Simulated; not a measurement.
# Au: geometry relaxation (part 1 of 2)

Au (I4₁/amd, 2 atoms in the cell), computed with DFT, PBE, PAW with the program's default frozen-core files, scalar-relativistic, no spin polarisation.

Its volume is 0.45 times that of the source entry. It belongs to a series of runs on one base structure; here: shape and atoms relaxed at 0.45 of the volume. Figures and captions count atoms from 1; the log counts them from 0 in places.

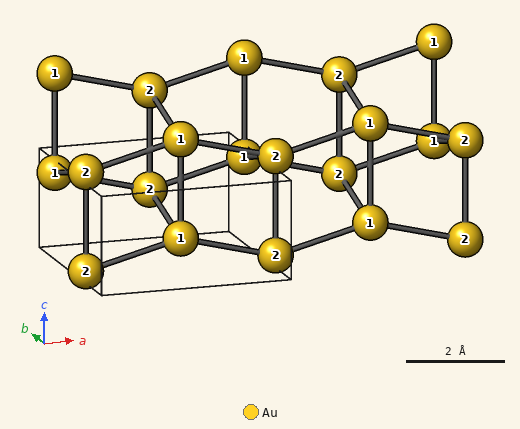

The structure as given in the input (ball-and-stick view of the cell 2 times as large as that of the calculation, set on its symmetry axes, repeated 2 × 1 × 2, seen slightly off an axis; atoms are numbered from 1 in the order of the input).

### Input file
```yaml
crystal:
  lattice:
    - [-2.052119349, 2.052119349, 1.0536440058]
    - [2.052119349, -2.052119349, 1.0536440058]
    - [2.052119349, 2.052119349, -1.0536440058]
  atoms:
    - { symbol: Au, position: [-0.375, -0.125, -0.25] }
    - { symbol: Au, position: [0.375, 0.125, 0.25] }
kpoints:
  mp_grid: { grid: [17, 17, 17] }
scf:
  occupations: { method: fermi_dirac, width: 0.1 }
hamiltonian:
  xc: pbe
  pseudopotentials: { kind: paw }
output:
  forces: true
  stress: true
  write_density: true
  write_potential: true
  elf: true
  volumetric_format: npy
relax:
  f_tol: 0.005
  max_steps: 30
  cell: { stress_tol: 0.64, fix: [volume] }
```

Machine: 1 thread of Intel Xeon (Granite Rapids), 64 GiB of memory available, shared host.

Launch command:
```bash
dft run input.yaml --threads 1 --pin off --max-ram 2048MiB --backend cpu --events-out ev --progress --plain --runs-dir out
```

### The program's output
```
Engine: dft, x86_64-unknown-linux-gnu
Pseudopotentials: kind: paw
Pseudopotential: Au, paw, valence charge 19, recommended cutoff 420 eV (normal), Au.paw
Functional definition: PBE
  parameter kappa = 0.804
  parameter beta = 0.06672455060314922
  exchange = pbe_x(kappa = kappa, mu = beta*pi^2/3)
  correlation = pbe_c(beta = beta)
Crystal: 2 atoms, lattice volume = 17.748 Å³
Basis set: ecut = 420 eV, 327 PW (Γ), exchange–correlation on 48×48×48 points (8 copies of the dense FFT grid, shifted against one another)
Bands: 23, of which v1, the nominal top of the filled ones, is band 19 counted from 1 (18 counted from 0)
Symmetry: 16 space group operations
Space group: I41/amd (ITA 141), of the structure as read, at distance tolerance 2.6e-5 Å
k-points: 405 of 4913
Non-local potential: Au, projectors of the file, l = 0: 3, l = 1: 2, l = 2: 2, l = 3: 1
PAW form: soft (Blöchl's): semilocal exchange-correlation on the pseudo side does not see the compensation charge
PAW one-centre angular grid: Au, 590 points (default); XC on 64 Gauss nodes
Initial density: superposition of atomic densities (neutral atoms: chi_scale 0, normalization atom), corrected by the library's trained network
Initial wavefunctions: pseudopotential atomic-orbital guess
Functional: x = pbe(κ = 0.804, μ = 0.2195149727645171), c = pbe(β = 0.06672455060314922)
SCF iter   1: F=—  HF=-26273.823505 eV  |F-HF|=—  |Δ(HF+E_count)|=         —  Δρ=1.90e-2  dr2=2.78e-2  ethr=1.77e-3  ⟨swp⟩=5.4  Hψ=39782  notcnv=0
preconditioner: auto → none  [metal: Δε(μ)=0.070 eV  Ē_g=19.301 eV  σ=0.100 eV  W_gap=0.17  n_scr=8 (ndim 8)  ℏωp=41.3 eV  f_vac=0.000  D(μ)=0.29/eV (n_scr^D=0)  sad-step TF]
SCF iter   2: F=—  HF=-26273.830827 eV  |F-HF|=—  |Δ(HF+E_count)|=   7.32e-3  Δρ=1.11e-2  dr2=1.01e-2  ethr=7.31e-5  ⟨swp⟩=1.4  Hψ=13501  notcnv=0
SCF iter   3: F=—  HF=-26273.832939 eV  |F-HF|=—  |Δ(HF+E_count)|=   2.11e-3  Δρ=1.02e-3  dr2=1.02e-4  ethr=2.66e-5  ⟨swp⟩=2.1  Hψ=14390  notcnv=0
SCF iter   4: F=—  HF=-26273.833009 eV  |F-HF|=—  |Δ(HF+E_count)|=   6.97e-5  Δρ=2.82e-4  dr2=9.67e-6  ethr=2.69e-7  ⟨swp⟩=2.4  Hψ=17164  notcnv=0
SCF iter   5: F=—  HF=-26273.833003 eV  |F-HF|=—  |Δ(HF+E_count)|=   5.55e-6  Δρ=4.06e-5  dr2=1.19e-7  ethr=2.54e-8  ⟨swp⟩=2.0  Hψ=13798  notcnv=0
SCF iter   6: F=-26273.833003 eV  HF=-26273.833003 eV  |F-HF|=1.20e-9  |Δ(HF+E_count)|=   2.64e-8  Δρ=6.52e-6  dr2=4.23e-9  ethr=2.63e-10  ⟨swp⟩=8.9  Hψ=57968  notcnv=0
SCF 1 converged in 6 iterations: F = -26273.833003 eV  dr2 = 4.23e-9
  greatest PAW one-centre occupation: 1.003 electrons in one spin orbital (limit 2), on the Au atom at site 1 (counted from 0), in its partial waves of l = 1
relax step   1: F+E_penalty+E_count = -26273.83300324 eV  Δ(F+E_penalty+E_count) = +0.000e0 eV  max|allowed force component| = 1.388e-17 eV/Å  Δτ_max = 0.0000 Å  P = +811.754 GPa  Ω = 17.748 Å³  fix = [volume]  reactions: volume +811.754 GPa  (6 SCF iters, dr2 threshold 1.00e-7 eV, accepted)
Basis set: ecut = 420 eV, 343 PW (Γ), exchange–correlation on 48×48×48 points (8 copies of the dense FFT grid, shifted against one another)
Initial density: handed on by an earlier stage of this run
Initial wavefunctions: those handed on with the density
iter 1 solved again at ethr=7.82e-6 eV; its pass at ethr=3.10e-3 eV (dr2=2.97e-3 eV) is discarded
SCF iter   1: F=—  HF=-26273.680024 eV  |F-HF|=—  |Δ(HF+E_count)|=         —  Δρ=8.41e-3  dr2=2.82e-3  ethr=7.82e-6  ⟨swp⟩=2.1  Hψ=58271  notcnv=0
preconditioner: auto → none  [metal: Δε(μ)=0.032 eV  Ē_g=19.189 eV  σ=0.100 eV  W_gap=0.08  n_scr=4 (ndim 8)  ℏωp=41.3 eV  f_vac=0.000  D(μ)=0.32/eV (n_scr^D=0)]
SCF iter   2: F=—  HF=-26273.679759 eV  |F-HF|=—  |Δ(HF+E_count)|=   2.65e-4  Δρ=3.96e-3  dr2=5.47e-4  ethr=7.42e-6  ⟨swp⟩=1.0  Hψ=9317  notcnv=0
SCF iter   3: F=—  HF=-26273.679786 eV  |F-HF|=—  |Δ(HF+E_count)|=   2.66e-5  Δρ=2.83e-4  dr2=7.26e-6  ethr=1.44e-6  ⟨swp⟩=2.5  Hψ=14168  notcnv=0
SCF iter   4: F=—  HF=-26273.679778 eV  |F-HF|=—  |Δ(HF+E_count)|=   7.29e-6  Δρ=6.96e-5  dr2=2.91e-7  ethr=1.91e-8  ⟨swp⟩=2.4  Hψ=17431  notcnv=0
SCF iter   5: F=-26273.679779 eV  HF=-26273.679779 eV  |F-HF|=8.49e-9  |Δ(HF+E_count)|=   7.62e-8  Δρ=1.49e-5  dr2=8.36e-9  ethr=5.26e-10  ⟨swp⟩=9.5  Hψ=61289  notcnv=0
SCF 2 converged in 5 iterations: F = -26273.679779 eV  dr2 = 8.36e-9
relax step   2: F+E_penalty+E_count = -26273.67977854 eV  Δ(F+E_penalty+E_count) = +1.532e-1 eV  max|allowed force component| = 1.388e-17 eV/Å  Δτ_max = 0.0000 Å  P = +811.698 GPa  Ω = 17.748 Å³  energy of the carried Pulay correction = -1.717e-4 eV  fix = [volume]  (5 SCF iters, dr2 threshold 2.00e-7 eV, rejected (line search))
iter 1 solved again at ethr=2.63e-6 eV; its pass at ethr=3.10e-3 eV (dr2=1.00e-3 eV) is discarded
SCF iter   1: F=—  HF=-26273.951129 eV  |F-HF|=—  |Δ(HF+E_count)|=         —  Δρ=4.81e-3  dr2=9.08e-4  ethr=2.63e-6  ⟨swp⟩=2.8  Hψ=56871  notcnv=0
preconditioner: auto → none  [metal: Δε(μ)=0.020 eV  Ē_g=19.244 eV  σ=0.100 eV  W_gap=0.05  n_scr=8 (ndim 8)  ℏωp=41.3 eV  f_vac=0.000  D(μ)=0.32/eV (n_scr^D=0)]
SCF iter   2: F=—  HF=-26273.951035 eV  |F-HF|=—  |Δ(HF+E_count)|=   9.38e-5  Δρ=2.23e-3  dr2=1.59e-4  ethr=2.39e-6  ⟨swp⟩=1.7  Hψ=12229  notcnv=0
SCF iter   3: F=—  HF=-26273.951043 eV  |F-HF|=—  |Δ(HF+E_count)|=   7.86e-6  Δρ=2.70e-4  dr2=4.74e-6  ethr=4.19e-7  ⟨swp⟩=2.3  Hψ=12862  notcnv=0
SCF iter   4: F=—  HF=-26273.951039 eV  |F-HF|=—  |Δ(HF+E_count)|=   4.21e-6  Δρ=4.01e-5  dr2=7.54e-8  ethr=1.25e-8  ⟨swp⟩=2.5  Hψ=16959  notcnv=0
SCF iter   5: F=—  HF=-26273.951039 eV  |F-HF|=—  |Δ(HF+E_count)|=   5.91e-7  Δρ=6.66e-6  dr2=1.63e-9  ethr=8.62e-12  ⟨swp⟩=7.0  Hψ=61346  notcnv=0
SCF iter   6: F=-26273.951039 eV  HF=-26273.951039 eV  |F-HF|=3.64e-12  |Δ(HF+E_count)|=   1.58e-9  Δρ=2.92e-7  dr2=4.10e-12  ethr=4.30e-12  ⟨swp⟩=5.4  Hψ=51876  notcnv=0
SCF 3 converged in 6 iterations: F = -26273.951039 eV  dr2 = 4.10e-12
relax step   3: F+E_penalty+E_count = -26273.95103920 eV  Δ(F+E_penalty+E_count) = -1.180e-1 eV  max|allowed force component| = 7.633e-17 eV/Å  Δτ_max = 0.0000 Å  P = +808.488 GPa  Ω = 17.748 Å³  energy of the carried Pulay correction = -7.223e-5 eV  fix = [volume]  reactions: volume +808.488 GPa  (6 SCF iters, accepted)
iter 1 solved again at ethr=2.32e-8 eV; its pass at ethr=3.10e-3 eV (dr2=8.81e-6 eV) is discarded
SCF iter   1: F=—  HF=-26273.952152 eV  |F-HF|=—  |Δ(HF+E_count)|=         —  Δρ=3.03e-4  dr2=3.62e-6  ethr=2.32e-8  ⟨swp⟩=3.0  Hψ=51142  notcnv=0
preconditioner: auto → none  [metal: Δε(μ)=0.016 eV  Ē_g=19.252 eV  σ=0.100 eV  W_gap=0.04  n_scr=8 (ndim 8)  ℏωp=41.3 eV  f_vac=0.000  D(μ)=0.32/eV (n_scr^D=0)]
SCF iter   2: F=—  HF=-26273.952152 eV  |F-HF|=—  |Δ(HF+E_count)|=   1.84e-7  Δρ=1.43e-4  dr2=7.06e-7  ethr=9.54e-9  ⟨swp⟩=1.0  Hψ=9318  notcnv=0
SCF iter   3: F=-26273.952152 eV  HF=-26273.952152 eV  |F-HF|=3.59e-9  |Δ(HF+E_count)|=   4.04e-8  Δρ=9.19e-6  dr2=7.16e-9  ethr=5.26e-10  ⟨swp⟩=9.7  Hψ=61613  notcnv=0
SCF 4 converged in 3 iterations: F = -26273.952152 eV  dr2 = 7.16e-9
relax step   4: F+E_penalty+E_count = -26273.95215170 eV  Δ(F+E_penalty+E_count) = -1.112e-3 eV  max|allowed force component| = 1.388e-17 eV/Å  Δτ_max = 0.0000 Å  P = +808.572 GPa  Ω = 17.748 Å³  energy of the carried Pulay correction = -6.609e-5 eV  fix = [volume]  reactions: volume +808.572 GPa  (3 SCF iters, dr2 threshold 2.00e-7 eV, accepted)
Initial wavefunctions: pseudopotential atomic-orbital guess (no wavefunctions were taken with the density)
iter 1 solved again at ethr=3.55e-8 eV; its pass at ethr=3.10e-3 eV (dr2=1.35e-5 eV) is discarded
SCF iter   1: F=—  HF=-26273.952181 eV  |F-HF|=—  |Δ(HF+E_count)|=         —  Δρ=2.41e-4  dr2=5.71e-7  ethr=3.55e-8  ⟨swp⟩=4.2  Hψ=67150  notcnv=0
SCF iter   2: F=—  HF=-26273.952185 eV  |F-HF|=—  |Δ(HF+E_count)|=   3.92e-6  Δρ=1.19e-4  dr2=1.17e-7  ethr=1.50e-9  ⟨swp⟩=2.3  Hψ=12929  notcnv=0
SCF iter   3: F=-26273.952187 eV  HF=-26273.952187 eV  |F-HF|=9.70e-9  |Δ(HF+E_count)|=   2.01e-6  Δρ=8.43e-6  dr2=1.14e-9  ethr=8.62e-12  ⟨swp⟩=8.1  Hψ=65054  notcnv=0
SCF 5 converged in 3 iterations: F = -26273.952187 eV  dr2 = 1.14e-9
relax step   5: F+E_penalty+E_count = -26273.95218667 eV  Δ(F+E_penalty+E_count) = -3.498e-5 eV  max|allowed force component| = 5.551e-17 eV/Å  Δτ_max = 0.0000 Å  P = +808.573 GPa  Ω = 17.748 Å³  fix = [volume]  reactions: volume +808.573 GPa  stress off target by 4.19e-1 GPa on what of the cell is left free  SCF on the basis re-selected at this cell (its energy is not comparable with the rows above)  (3 SCF iters)
```

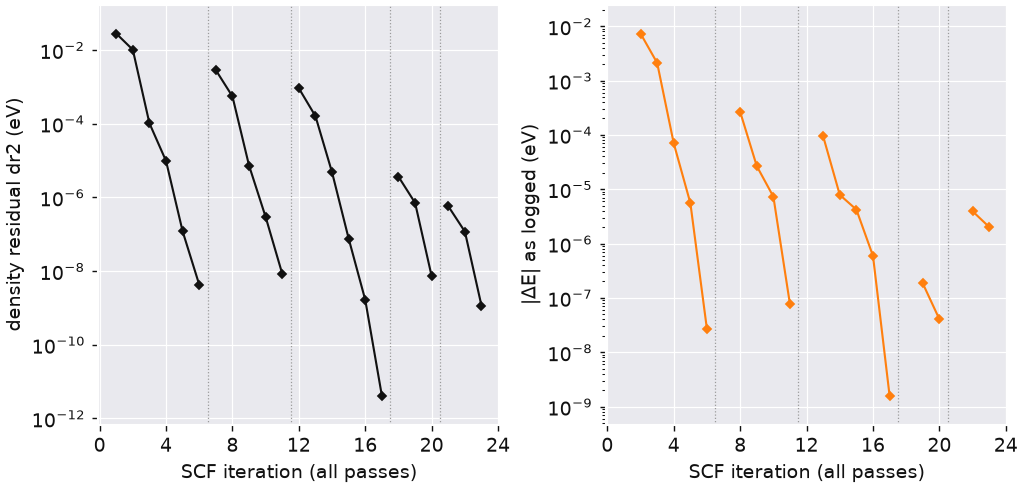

Convergence of the self-consistent field: density residual dr2 and size of the energy change against the SCF iteration. The dotted lines part the SCF passes of the relaxation: geometry steps, rejected trials and re-solves on a re-selected basis. The 5 passes take 3 to 6 iterations each, 23 in all.

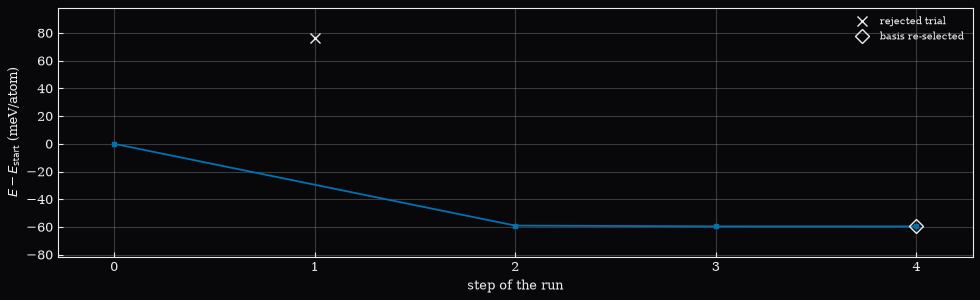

Progress of the relaxation, step by step (the first geometry is step 0 here and step 1 in the log).

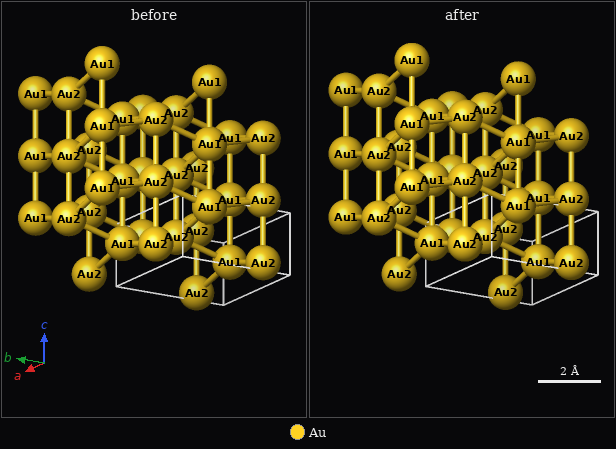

Before (left) and after (right) the relaxation, at one scale (ball-and-stick view of the cell 2 times as large as that of the calculation, set on its symmetry axes, repeated 1 × 2 × 3, seen at an oblique angle). The atoms keep their places relative to the cell (all moves are under 0.005 Å). The drawn cell changes at constant volume: a = b 4.104 → 4.065 Å (−1.0 %), c 2.107 → 2.148 Å (+1.9 %). Among the contacts that change: Au1–Au1 2.107 → 2.148 Å, Au1–Au2 2.119 → 2.102 Å. The space group stays I4_1/amd (No. 141). Over 3 geometry steps the energy falls by 59.6 meV per atom. All forces vanish by symmetry, so only the cell relaxes. Pressure: 811.75 GPa at the start and 808.57 GPa at the end. The line search rejected the trial step at point 1 (counted from 0) and went back. A last SCF at the same geometry on a re-selected plane-wave basis shifts the energy by next to nothing (0.0 meV per atom). (Atoms are counted from 1 in the order of the input.)

The run behind this (2 atoms in its input) took 23 s of wall time on one thread of Intel Xeon 6975P-C (Granite Rapids). The machine was shared, so the time is rough. The program was a development build.
